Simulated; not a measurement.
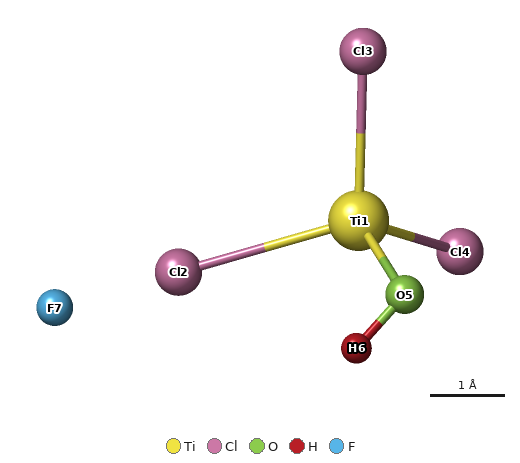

**Figure 1.** The input geometry (ball-and-stick view, seen at a tilt; atoms are numbered from 1 in the order of the input). Sticks mark near contacts. Bond lengths as drawn: Cl–Ti 2.37 to 2.62 Å, H–O 1.01 Å and O–Ti 1.92 Å.

# Geometry relaxation of TiHCl3OF

- system: TiHCl3OF, multiplicity 2
- method: UKS PBE/def2-SVP

The input holds or restrains some coordinates. It belongs to a series of runs on one base structure; here: pulled along the bonds that form and break, towards end B. Figures and captions count atoms from 1; the log counts them from 0 in places.

### Input
```yaml
crystal:
  periodic: [false, false, false]
  atoms:
    - { symbol: Ti, position_ang: [0.0, 0.0, 0.0] }
    - { symbol: Cl, position_ang: [0.0, 0.0, 2.62] }
    - { symbol: Cl, position_ang: [2.2349, 0.0, -0.7892] }
    - { symbol: Cl, position_ang: [-1.1163, 1.9339, -0.7892] }
    - { symbol: O, position_ang: [-0.9043, -1.5667, -0.6394] }
    - { symbol: H, position_ang: [-1.359, -2.0324, 0.133] }
    - { symbol: F, position_ang: [0.0, 0.0, 4.42] }
magnetization:
  spin_polarized: true
  initial_magnetization: 1
basis:
  gaussian: { orbitals: def2-SVP }
hamiltonian:
  xc: pbe
relax:
  f_tol: 0.15
  max_steps: 25
  restrain:
    - { distance: [1, 6], at: 1.5, k: 30.0 }
    - { distance: [0, 1], at: 3.57, k: 30.0 }
```

Launched with:
```bash
dft run input.yaml --threads 4 --pin off --max-ram 5120MiB --backend cpu --events-out ev --progress --plain --runs-dir out
```

### The program's output
```
The last accepted step is kept in [file] (removed where the run ends without a failure and the disk answers)
Engine: dft, aarch64-unknown-linux-gnu
Functional definition: PBE
  parameter kappa = 0.804
  parameter beta = 0.06672455060314922
  exchange = pbe_x(kappa = kappa, mu = beta*pi^2/3)
  correlation = pbe_c(beta = beta)
1314 factors; their error is unknown
mean field evaluation 1: about -65412.3438 eV, gradient 4.9e1 eV
mean field evaluation 2: about -64640.6172 eV, gradient 3.3e2 eV
mean field evaluation 4: about -65077.4150 eV, gradient 2.2e2 eV
mean field evaluation 8: about -65421.6586 eV, gradient 5.0e-2 eV
mean field evaluation 16: about -65418.7635 eV, gradient 1.6e1 eV
mean field -65421.65859536 eV, -2404.2016089865 hartree, gradient 2.1e-5 eV, S^2 0.757071; 4 other end points of the search recorded, 0 dependent functions left out
the calculation of the forces begins
reference -65421.65870033 eV, -2404.2016128440 hartree; 46, 45 occupied and 72, 73 virtual orbitals, 1314 factors
relax step   1: F+E_penalty+E_count = -65421.65859536 eV  Δ(F+E_penalty+E_count) = +0.000e0 eV  max|allowed force component| = 2.893e0 eV/Å  E_restraint = 14.88750000 eV  max|allowed force component, restraints' pulls added| = 3.461e1 eV/Å  Δτ_max = 0.0000 Å  (124 SCF iters, accepted)
  distance Cl 1 - F 6 = 1.8000 Å
  distance Ti 0 - Cl 1 = 2.6200 Å
these checks for a lower state are left out or cut short: starts, cluster_reference, orbital_swaps, neighbouring_geometries, increment
1314 factors; their error is unknown
mean field evaluation 32: about -65421.5193 eV, gradient 1.8e0 eV
mean field -65421.50235881 eV, -2404.1958673993 hartree, gradient 1.6e-5 eV, S^2 0.756392; 0 other end points of the search recorded, 0 dependent functions left out
[... from here on the field's lines of each further geometry are left out, up to the last ...]
relax step   2: F+E_penalty+E_count = -65421.50235881 eV  Δ(F+E_penalty+E_count) = +1.562e-1 eV  max|allowed force component| = 3.061e0 eV/Å  E_restraint = 5.75175333 eV  max|allowed force component, restraints' pulls added| = 1.984e1 eV/Å  Δτ_max = 0.1949 Å  (44 SCF iters, accepted)
relax step   3: F+E_penalty+E_count = -65421.18039324 eV  Δ(F+E_penalty+E_count) = +3.220e-1 eV  max|allowed force component| = 5.401e0 eV/Å  E_restraint = 0.98129405 eV  max|allowed force component, restraints' pulls added| = 7.730e0 eV/Å  Δτ_max = 0.1953 Å  (44 SCF iters, accepted)
relax step   4: F+E_penalty+E_count = -65421.42227749 eV  Δ(F+E_penalty+E_count) = -2.419e-1 eV  max|allowed force component| = 2.705e0 eV/Å  E_restraint = 0.21718745 eV  max|allowed force component, restraints' pulls added| = 1.186e0 eV/Å  Δτ_max = 0.1938 Å  (46 SCF iters, accepted)
relax step   5: F+E_penalty+E_count = -65421.44292810 eV  Δ(F+E_penalty+E_count) = -2.065e-2 eV  max|allowed force component| = 3.086e0 eV/Å  E_restraint = 0.16682034 eV  max|allowed force component, restraints' pulls added| = 3.304e-1 eV/Å  Δτ_max = 0.1999 Å  (45 SCF iters, accepted)
relax step   6: F+E_penalty+E_count = -65421.45567828 eV  Δ(F+E_penalty+E_count) = -1.275e-2 eV  max|allowed force component| = 3.103e0 eV/Å  E_restraint = 0.15985674 eV  max|allowed force component, restraints' pulls added| = 2.515e-1 eV/Å  Δτ_max = 0.1155 Å  (39 SCF iters, accepted)
relax step   7: F+E_penalty+E_count = -65421.49856081 eV  Δ(F+E_penalty+E_count) = -4.288e-2 eV  max|allowed force component| = 2.590e0 eV/Å  E_restraint = 0.19027592 eV  max|allowed force component, restraints' pulls added| = 8.893e-1 eV/Å  Δτ_max = 0.1951 Å  (46 SCF iters, accepted)
relax step   8: F+E_penalty+E_count = -65421.50315016 eV  Δ(F+E_penalty+E_count) = -4.589e-3 eV  max|allowed force component| = 2.700e0 eV/Å  E_restraint = 0.16961228 eV  max|allowed force component, restraints' pulls added| = 5.999e-1 eV/Å  Δτ_max = 0.1198 Å  (46 SCF iters, accepted)
relax step   9: F+E_penalty+E_count = -65421.51478892 eV  Δ(F+E_penalty+E_count) = -1.164e-2 eV  max|allowed force component| = 2.982e0 eV/Å  E_restraint = 0.13899658 eV  max|allowed force component, restraints' pulls added| = 1.318e-1 eV/Å  Δτ_max = 0.2000 Å  (44 SCF iters, accepted)
relax step  10: F+E_penalty+E_count = -65421.60392891 eV  Δ(F+E_penalty+E_count) = -8.914e-2 eV  max|allowed force component| = 2.201e0 eV/Å  E_restraint = 0.19986081 eV  max|allowed force component, restraints' pulls added| = 1.122e0 eV/Å  Δτ_max = 0.1953 Å  (53 SCF iters, accepted)
relax step  11: F+E_penalty+E_count = -65421.56537670 eV  Δ(F+E_penalty+E_count) = +3.855e-2 eV  max|allowed force component| = 2.737e0 eV/Å  E_restraint = 0.13788417 eV  max|allowed force component, restraints' pulls added| = 3.146e-1 eV/Å  Δτ_max = 0.1955 Å  (49 SCF iters, accepted)
relax step  12: F+E_penalty+E_count = -65421.63462148 eV  Δ(F+E_penalty+E_count) = -6.924e-2 eV  max|allowed force component| = 2.267e0 eV/Å  E_restraint = 0.20939041 eV  max|allowed force component, restraints' pulls added| = 1.289e0 eV/Å  Δτ_max = 0.1948 Å  (49 SCF iters, rejected (line search))
the calculation of the forces begins
reference -65421.58501514 eV, -2404.1989049634 hartree; 46, 45 occupied and 72, 73 virtual orbitals, 1314 factors
relax step  13: F+E_penalty+E_count = -65421.58492644 eV  Δ(F+E_penalty+E_count) = -1.955e-2 eV  max|allowed force component| = 2.830e0 eV/Å  E_restraint = 0.14100626 eV  max|allowed force component, restraints' pulls added| = 5.542e-2 eV/Å  Δτ_max = 0.0974 Å  (48 SCF iters, accepted)
  distance Cl 1 - F 6 = 1.5967 Å
  distance Ti 0 - Cl 1 = 3.5626 Å
1314 factors; their error is unknown
mean field evaluation 160: about -65421.6549 eV, gradient 1.0e-1 eV
mean field evaluation 192: about -65420.4460 eV, gradient 5.3e0 eV
```

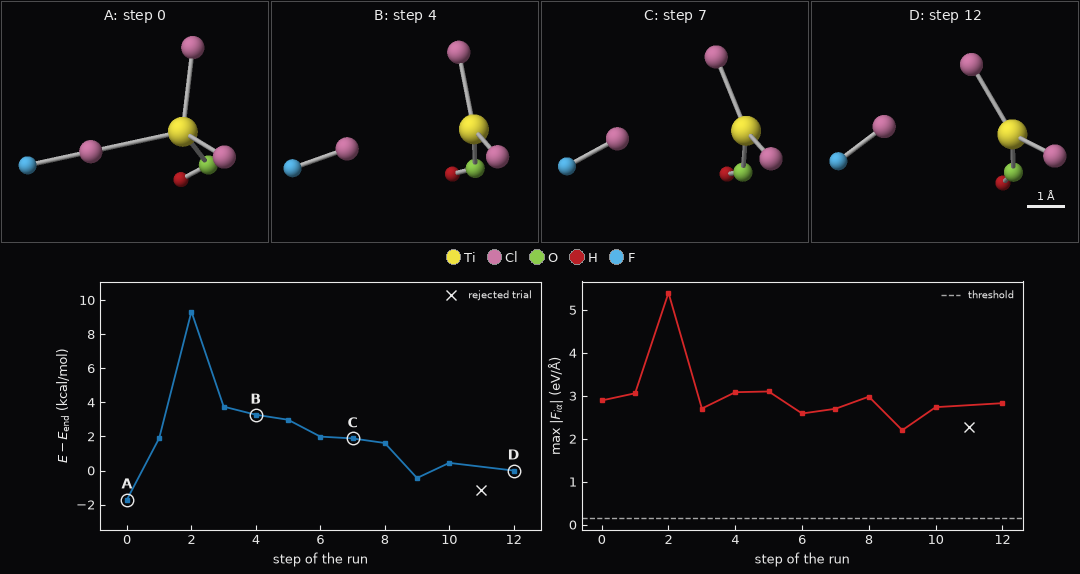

**Figure 2.** Frames of the restrained relaxation (ball-and-stick view, seen at a tilt) above the curves, on which the letters mark them (the first geometry is step 0 here and step 1 in the log).

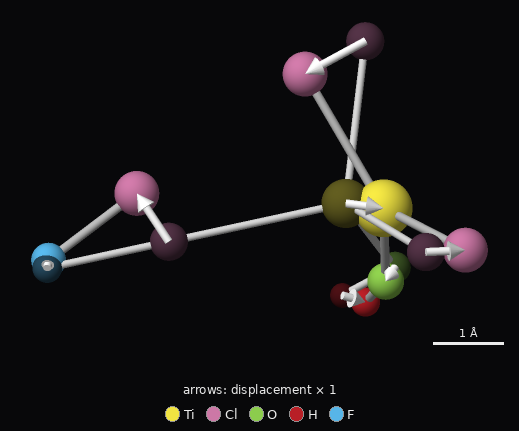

**Figure 3.** Start (faint) and end (solid) with the displacements as white arrows, at true length (ball-and-stick view, seen at a tilt). The two geometries are laid on each other by the best rigid fit. The atom that moves furthest after the best rigid fit is Cl4 (1.02 Å). By element the largest moves are Cl 1.02 Å, Ti 0.55 Å, H 0.39 Å, O 0.30 Å, F 0.17 Å. Distances before and after: Ti1–Cl2 2.620 → 3.563 Å, Cl2–F7 1.800 → 1.597 Å, Ti1–Cl3 2.370 → 2.208 Å, Ti1–O5 1.919 → 1.756 Å. Bonds break: Ti1–Cl2 (2.62 → 3.56 Å). Among the angles that change: Ti1–O5–H6 109.5° → 154.5°, Cl3–Ti1–Cl4 109.5° → 122.3°, Cl4–Ti1–O5 109.5° → 119.7°. The energy rises by 1.70 kcal/mol in 12 geometry steps. Largest force component: 2.9 eV/Å at the start, 2.8 eV/Å at the end. The line search rejected the trial step at point 11 (counted from 0) and went back. (Atoms are counted from 1 in the order of the input.)

```
mean field -65421.58492644 eV, -2404.1989017036 hartree, gradient 4.7e-6 eV, S^2 0.754796; 8 other end points of the search recorded, 0 dependent functions left out
the calculation of the forces begins
reference -65421.58501514 eV, -2404.1989049634 hartree; 46, 45 occupied and 72, 73 virtual orbitals, 1314 factors
Total energy: -65421.58501514 eV, -2404.1989049634 hartree
Atom 0 at     0.167908    -0.110531    -0.507997 Å, force    -0.028817     0.035046     0.199549 eV/Å
Atom 1 at    -0.389607     0.643996     2.928840 Å, force    -0.410783     1.142250    -2.830348 eV/Å
Atom 2 at     2.202577    -0.105911    -1.364574 Å, force     0.004041     0.002823    -0.015779 eV/Å
Atom 3 at    -0.834366     1.762587     0.205850 Å, force     0.008209    -0.002029     0.027166 eV/Å
Atom 4 at    -0.705164    -1.633683    -0.466005 Å, force    -0.055419    -0.024455     0.022795 eV/Å
Atom 5 at    -1.439728    -2.218173    -0.208829 Å, force     0.047090     0.013582    -0.033946 eV/Å
Atom 6 at    -0.146321    -0.003487     4.367915 Å, force     0.435679    -1.167217     2.630563 eV/Å
Dipole moment:    -0.410438    -0.400614    -0.222769 e Å
```

### Trajectory as extended XYZ (Å, eV, eV/Å), 13 frames, from step=1 to step=13
```
7
Properties=species:S:1:pos:R:3:forces:R:3 step=1 energy=-65421.65860
Ti    0.0000    0.0000    0.0000   -0.2315  -0.5285  -1.1896
Cl    0.0000    0.0000    2.6200   -0.0250  -0.0133  -2.8932
Cl    2.2349    0.0000   -0.7892   -1.9938  -0.0188   0.7511
Cl   -1.1163    1.9339   -0.7892    0.9601  -1.7077   0.7622
O    -0.9043   -1.5667   -0.6394    0.8898   1.9219   2.1590
H    -1.3590   -2.0324    0.1330    0.4125   0.3692  -0.9622
F     0.0000    0.0000    4.4200   -0.0120  -0.0228   1.3727
7
Properties=species:S:1:pos:R:3:forces:R:3 step=2 energy=-65421.50236
Ti    0.0025    0.0036   -0.1948   -0.1773  -0.3834  -0.6320
Cl   -0.0003   -0.0001    2.7789   -0.0064   0.0092  -3.0609
Cl    2.2197   -0.0003   -0.7855   -1.3473  -0.0307   0.3912
Cl   -1.1091    1.9209   -0.7854    0.6337  -1.1645   0.4093
O    -0.9020   -1.5614   -0.6329    0.5932   1.2958   1.4098
H    -1.3552   -2.0276    0.1288    0.3185   0.3014  -0.7653
F    -0.0002   -0.0003    4.4461   -0.0144  -0.0278   2.2480
7
Properties=species:S:1:pos:R:3:forces:R:3 step=3 energy=-65421.18039
Ti    0.0032    0.0044   -0.3901   -0.0692  -0.1439  -0.2419
Cl   -0.0008   -0.0005    2.9303    0.0048   0.0160  -5.4005
Cl    2.2031   -0.0014   -0.7848   -0.5414  -0.0453   0.1394
Cl   -1.1020    1.9062   -0.7841    0.2297  -0.4870   0.1619
O    -0.8966   -1.5509   -0.6226    0.2264   0.5415   0.8443
H    -1.3510   -2.0219    0.1203    0.1647   0.1457  -0.5362
F    -0.0005   -0.0010    4.4862   -0.0151  -0.0270   5.0331
7
Properties=species:S:1:pos:R:3:forces:R:3 step=4 energy=-65421.42228
Ti    0.0216    0.0246   -0.5736   -0.1946  -0.5887   0.0802
Cl    0.0521    0.0777    2.9913    0.2051   0.3354  -2.7052
Cl    2.2045   -0.0093   -0.8548   -0.0572   0.0199   0.0185
Cl   -1.1324    1.8814   -0.8400    0.0087  -0.0632   0.0629
O    -0.8163   -1.5725   -0.5431   -0.0807   0.4975   0.8236
H    -1.3919   -1.9252    0.1845    0.3361   0.1464  -0.6551
F    -0.0824   -0.1419    4.5910   -0.2174  -0.3474   2.3752
7
Properties=species:S:1:pos:R:3:forces:R:3 step=5 energy=-65421.44293
Ti    0.0708   -0.0261   -0.5847   -0.2234  -0.0869   0.1182
Cl   -0.0240    0.1531    2.9805    0.0219   0.4274  -3.0859
Cl    2.2469   -0.0053   -0.8818    0.0941  -0.0195  -0.0114
Cl   -1.1370    1.8138   -0.6520    0.0353  -0.0354   0.0470
O    -0.7817   -1.5866   -0.5272    0.1605   0.2570   0.2620
H    -1.4863   -1.9317    0.0517   -0.0653  -0.1024  -0.1289
F    -0.0335   -0.0823    4.5686   -0.0231  -0.4402   2.7990
7
Properties=species:S:1:pos:R:3:forces:R:3 step=6 energy=-65421.45568
Ti    0.0790   -0.0403   -0.6068   -0.1820   0.0755   0.1542
Cl   -0.0365    0.1801    2.9543    0.0201   0.4366  -3.1029
Cl    2.2563   -0.0165   -0.9012    0.0989  -0.0184  -0.0214
Cl   -1.1300    1.8041   -0.5371    0.0644  -0.0775   0.0312
O    -0.7615   -1.5970   -0.5130    0.0104   0.0975   0.2515
H    -1.5033   -1.9443    0.0182    0.0111  -0.0698  -0.1495
F    -0.0487   -0.0512    4.5407   -0.0229  -0.4438   2.8368
7
Properties=species:S:1:pos:R:3:forces:R:3 step=7 energy=-65421.49856
Ti    0.0919   -0.0603   -0.6442   -0.1596   0.2253   0.3121
Cl   -0.1062    0.3331    2.9116   -0.1161   0.6855  -2.5901
Cl    2.2711   -0.0490   -0.9505    0.0577   0.0054  -0.0436
Cl   -1.1112    1.7888   -0.3435    0.1673  -0.2456  -0.0149
O    -0.6933   -1.6287   -0.4334   -0.7778  -0.2066   0.3213
H    -1.5463   -1.9630   -0.0519    0.7290   0.2041  -0.3345
F    -0.0507   -0.0861    4.4670    0.0996  -0.6680   2.3496
7
Properties=species:S:1:pos:R:3:forces:R:3 step=8 energy=-65421.50315
Ti    0.1013   -0.0640   -0.6346   -0.1415   0.1262   0.3039
Cl   -0.2252    0.3455    2.9069   -0.4083   0.7189  -2.6999
Cl    2.2781   -0.0722   -0.9674    0.0458   0.0155  -0.0408
Cl   -1.0897    1.7817   -0.2679    0.1432  -0.2220   0.0046
O    -0.6918   -1.6329   -0.4414   -0.1346   0.0908   0.0167
H    -1.5349   -1.9711   -0.0842    0.0972  -0.0481  -0.0444
F     0.0176   -0.0522    4.4437    0.3982  -0.6813   2.4599
7
Properties=species:S:1:pos:R:3:forces:R:3 step=9 energy=-65421.51479
Ti    0.1309   -0.0722   -0.5744    0.0518   0.0079   0.1502
Cl   -0.2723    0.4301    2.9326   -0.3847   0.9492  -2.9823
Cl    2.2602   -0.0787   -1.1665   -0.0283   0.0031   0.0010
Cl   -0.9945    1.7823   -0.1332    0.0189  -0.0308   0.0927
O    -0.6983   -1.6220   -0.4476   -0.1318  -0.0301   0.0717
H    -1.4968   -2.0616   -0.0999    0.0982   0.0040  -0.0684
F    -0.0738   -0.0431    4.4441    0.3759  -0.9033   2.7351
7
Properties=species:S:1:pos:R:3:forces:R:3 step=10 energy=-65421.60393
Ti    0.1531   -0.0990   -0.5526    0.0597  -0.0195   0.1808
Cl   -0.3539    0.6069    2.9186   -0.3844   0.9032  -2.2008
Cl    2.2687   -0.0927   -1.2146   -0.0993  -0.0047   0.0080
Cl   -0.9510    1.7402    0.0447    0.0161   0.0340   0.0976
O    -0.7050   -1.6341   -0.4561   -0.0187   0.0078   0.0021
H    -1.4927   -2.1091   -0.1373    0.0396  -0.0192  -0.0318
F    -0.0639   -0.0773    4.3525    0.3870  -0.9016   1.9441
7
Properties=species:S:1:pos:R:3:forces:R:3 step=11 energy=-65421.56538
Ti    0.1563   -0.1054   -0.5197    0.2030  -0.0422   0.1398
Cl   -0.4170    0.6894    2.9155   -0.5058   1.1879  -2.7374
Cl    2.2402   -0.1190   -1.3039   -0.2397   0.0239   0.0669
Cl   -0.8750    1.7425    0.2248   -0.0187   0.0765  -0.0462
O    -0.6997   -1.6403   -0.4690   -0.2462  -0.1112   0.0781
H    -1.4583   -2.1918   -0.1892    0.2464   0.1457  -0.0992
F    -0.0911   -0.0405    4.2968    0.5609  -1.2806   2.5980
7
Properties=species:S:1:pos:R:3:forces:R:3 step=12 energy=-65421.63462 accepted=F
Ti    0.1584   -0.1221   -0.5325    0.0473   0.0871   0.2141
Cl   -0.3480    0.6156    2.9148   -0.2692   0.7833  -2.2670
Cl    2.2075   -0.0950   -1.3729   -0.1158  -0.0020   0.0253
Cl   -0.8300    1.7329    0.2705    0.0607  -0.1034  -0.0598
O    -0.7070   -1.6521   -0.5180   -0.1845  -0.0805   0.0728
H    -1.4513   -2.2195   -0.2364    0.1862   0.1111  -0.0872
F    -0.1743    0.0750    4.4297    0.2754  -0.7955   2.1018
7
Properties=species:S:1:pos:R:3:forces:R:3 step=13 energy=-65421.58493
Ti    0.1679   -0.1105   -0.5080   -0.0288   0.0350   0.1995
Cl   -0.3896    0.6440    2.9288   -0.4108   1.1422  -2.8303
Cl    2.2026   -0.1059   -1.3646    0.0040   0.0028  -0.0158
Cl   -0.8344    1.7626    0.2059    0.0082  -0.0020   0.0272
O    -0.7052   -1.6337   -0.4660   -0.0554  -0.0245   0.0228
H    -1.4397   -2.2182   -0.2088    0.0471   0.0136  -0.0339
F    -0.1463   -0.0035    4.3679    0.4357  -1.1672   2.6306
```

### Key numbers

```csv
quantity,value
outcome,converged under the restraints of the input
total energy,−65421.5850 eV
mean-field energy,−65421.5850 eV
⟨S²⟩,0.755
"largest force (length of the vector) at the end, held atoms and coordinates included",3.080 eV/Å
hardware,"4 threads of Arm Neoverse V2, 24 GiB of memory available, shared host"
wall time,42 s (CPU time 2.6 min)
peak memory,0.32 GiB
```
